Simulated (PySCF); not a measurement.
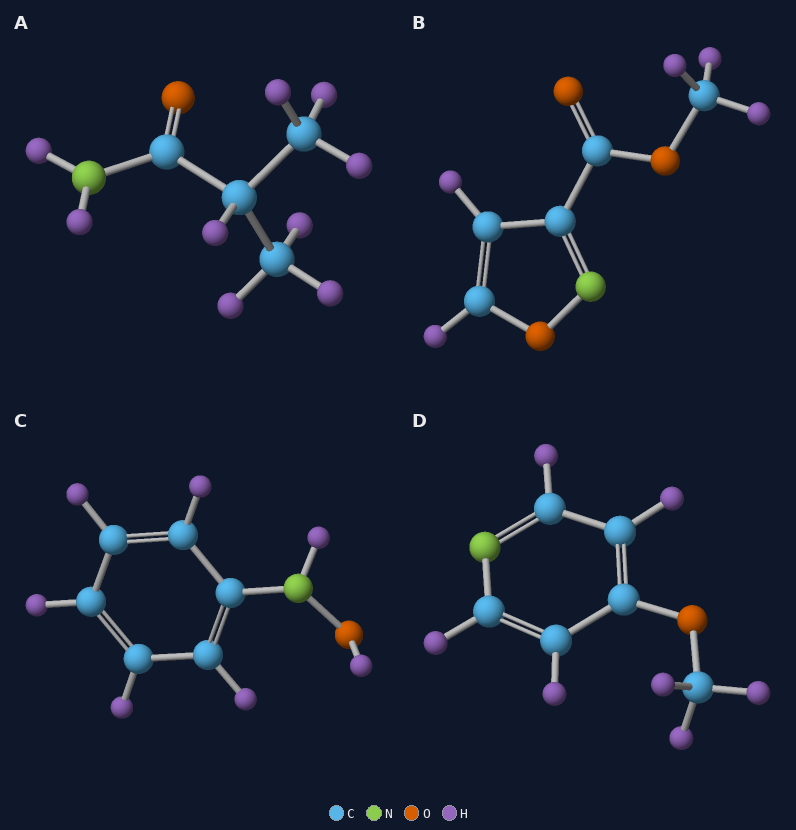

Source: calculation with PySCF.

```xyz
14
charge 0, multiplicity 1
C     2.8343   -0.1096   -0.3023
O     1.4606   -0.2358   -0.6283
C     0.6088    0.1012    0.3304
O     0.9285    0.4878    1.4253
C    -0.8106   -0.0400   -0.0813
C    -1.9319    0.2780    0.7344
C    -2.9796   -0.0217   -0.0770
O    -2.5275   -0.4706   -1.2539
N    -1.1768   -0.4847   -1.2608
H     3.3896   -0.4031   -1.2000
H     3.0969   -0.7646    0.5415
H     3.0756    0.9269   -0.0244
H    -1.9241    0.6634    1.7492
H    -4.0608    0.0278    0.0314
```

### Which panel shows the molecule in this file?

B. The file holds C5H5NO3, `COC(=O)c1ccon1`.

Timing: 4 timed runs behind this (inputs of 14 to 15 atoms) took 48 s to 7.8 min of wall time each, on one thread (processor not recorded).
